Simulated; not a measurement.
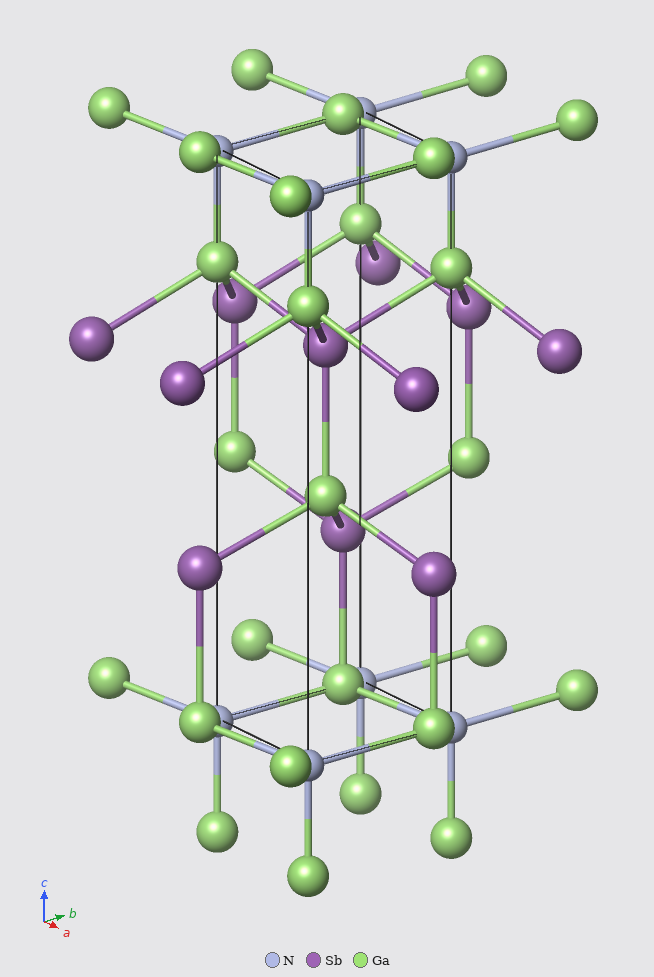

We look at a ball-and-stick model of the crystal slightly off an axis. The frame is the conventional unit cell; atoms at its boundary are shown with their periodic copies. Every bond is drawn to its end, so some atoms lie outside the box.

Ga3Sb2N, space group P3m1 (No. 156), a = 4.003 Å, b = 4.003 Å, c = 9.879 Å, α = 90.00°, β = 90.00°, γ = 120.00°. Its origin is a structure type filled with these elements by a generator (whether the compound takes this form wasn't checked). Earlier steps of the study may have refined or changed the cell and positions. It was run through an electronic-structure code as a DFT input.

This one geometry was computed with an electronic-structure code (DFT, plane waves, PAW) at three levels of theory: PBE with spin-orbit coupling, r2SCAN and PBE. It was relaxed beforehand with r2SCAN.

Which level gives the highest pressure at this volume, and what does that say about its equilibrium volume?

Highest: PBE with spin-orbit coupling (2.6 GPa) and PBE (2.6 GPa), which points to the largest equilibrium volume. Lowest, with the smallest volume: r2SCAN (0.1 GPa). Levels within 0.5 GPa of each other can't be told apart.

How does the band gap change with the level of theory?

All levels give a metal.

Collect the results in a table.

| level | cutoff (eV) | k-mesh of the run's cell | gap (eV) | pressure (GPa) |
| --- | --- | --- | --- | --- |
| PBE with spin-orbit coupling | 420 | 12×12×4 | metal | 2.6 |
| r2SCAN | 500 | 12×12×4 | metal | 0.1 |
| PBE | 420 | 12×12×4 | metal | 2.6 |

Gaps are taken on the k-mesh, the band path or extra points of each run.

Cost: 3 timed runs behind this (inputs of 6 atoms) took 20 to 32 s of wall time each, on 2 threads of AMD EPYC 7R13 (Zen 3), plus one NVIDIA H100 GPU for one of the runs. Among them: PBE band structure, 23 s on 2 threads; r2SCAN single point, 32 s on 2 threads. The times give a sense of scale, and aren't a controlled comparison. The hosts were shared, so the times are rough. The program was a development build.
